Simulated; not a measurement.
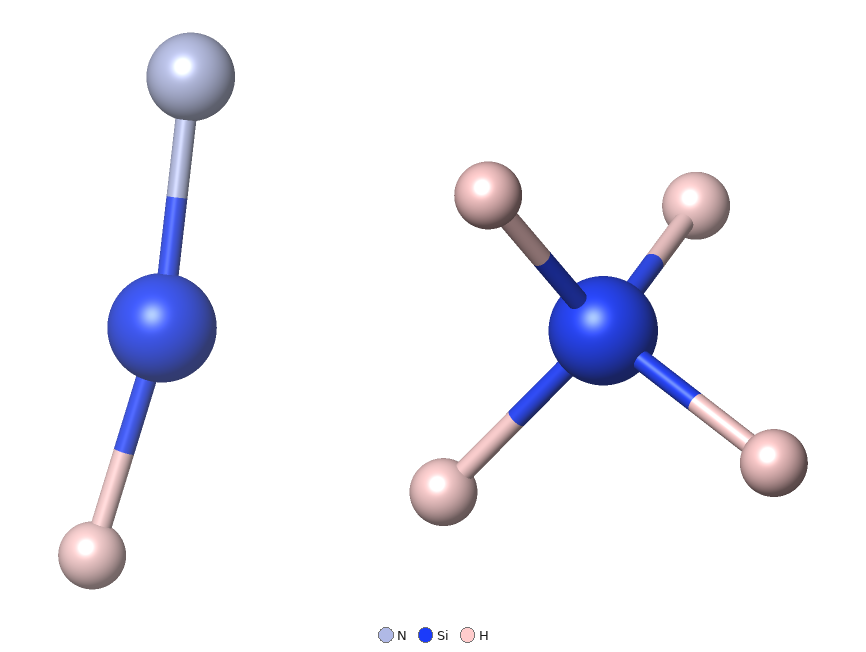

Computed geometry: PBE0-D4/def2-TZVP optimisation. No frequency run is at hand to confirm it as a minimum. Method: RKS B3LYP-D4/def2-TZVPP.

What does the calculation give?

The species is H5NSi2.
- dispersion correction: −25.0 kJ/mol

Cost: the B3LYP-D4/def2-TZVPP run behind this (8 atoms in its input) needed 2.2 s of wall time on 2 threads of Arm Neoverse V2. The host was shared, and the program was a development build.
